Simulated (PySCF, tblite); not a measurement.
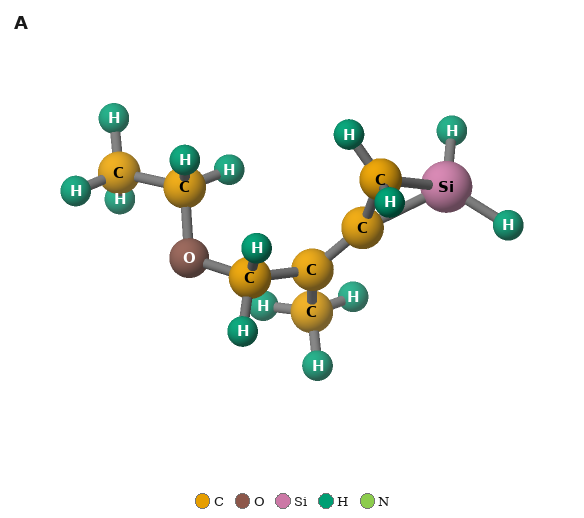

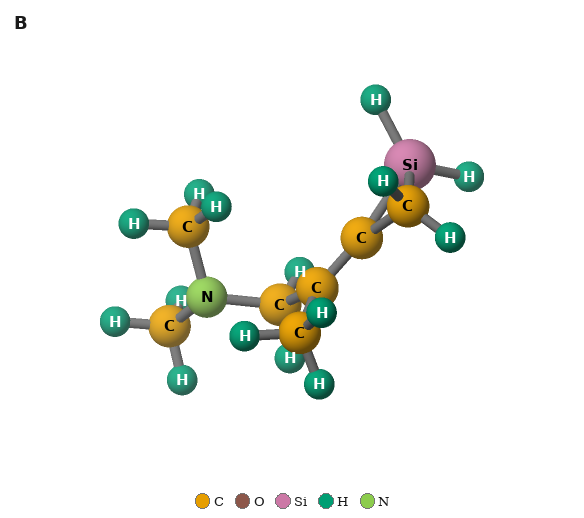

Two related species, optimised with GFN2-xTB; properties computed with PySCF 2.14.0. Both: charge 0, singlet.

### What are A and B?

A is C7H14OSi (CCOC/C(C)=C1\C[SiH2]1), B is C7H15NSi (C/C(CN(C)C)=C1\C[SiH2]1).

Compare them. With PBE0/pcSseg-1: dipole moment (D), HOMO–LUMO gap (eV), HOMO energy (Kohn–Sham orbital) (eV), shielding of Si (ppm), Hirshfeld charge of Si (e), IAO charge of Si (e). With GFN2-xTB: mean Si–C length (Å), mean Si–H length (Å).

| quantity | A | B |
| --- | --- | --- |
| dipole moment (D) | 1.08 | 0.50 |
| HOMO–LUMO gap (eV) | 6.58 | 6.02 |
| HOMO energy (Kohn–Sham orbital) (eV) | −6.90 | −6.16 |
| shielding of Si (ppm) | 497.8 | 495.0 |
| Hirshfeld charge of Si (e) | 0.30 | 0.30 |
| IAO charge of Si (e) | 0.63 | 0.63 |
| mean Si–C length (Å) | 1.876 | 1.875 |
| mean Si–H length (Å) | 1.453 | 1.454 |

Each is one conformer, and GFN2-xTB frequency runs at these geometries show minima.

The geometry is semi-empirical. Around Si such bond lengths and angles can be off by a tenth of an ångström or more and by several degrees, and values that hang on the shape move with them.

Wall times with 23 to 24 atoms in the input: PBE0/pcSseg-1 NMR shielding in PySCF (2 runs), 86 to 93 s each. They ran on one thread of Arm Neoverse N1. The times give a sense of scale. The hosts were shared with other jobs.
